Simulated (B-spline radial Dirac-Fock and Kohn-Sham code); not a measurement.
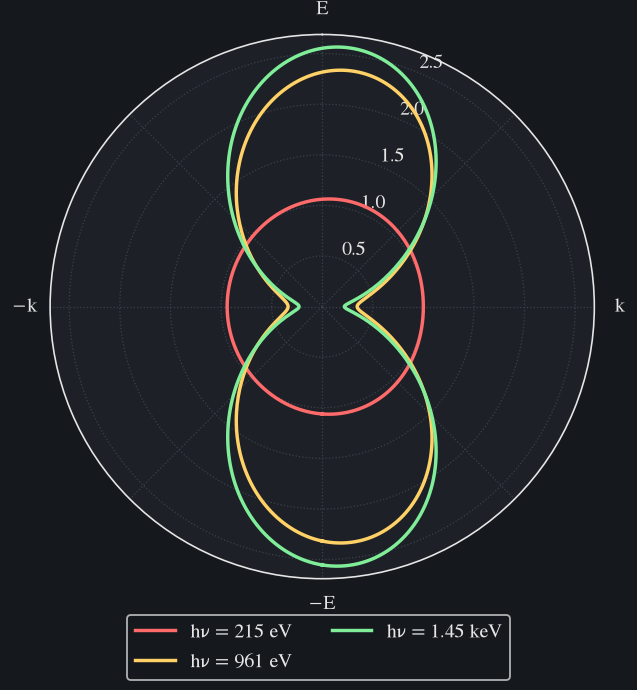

**Figure.** Angular distribution of photoelectrons from P2 (6p1/2) in the plane of the polarisation E (up) and the photon direction k (right), relative to an isotropic one. Species: neutral radon. The calculation used a Dirac–Hartree–Slater potential; 1 + βP₂(cos θ) + (δ + γ cos²θ) sin θ cos φ with E1 and E1–E2 terms (a B-spline radial atomic code).

At 215 eV, β = 0.061, γ = 0.048 and δ = 0.030. At 961 eV, β = 1.317, γ = 0.490 and δ = 0.004. At 1.45 keV, β = 1.553, γ = 0.422 and δ = −0.005. At 1.45 keV the emission 45° forward of E is 1.2 times that 45° backward, and the lobe peaks 5.0° from E towards k.
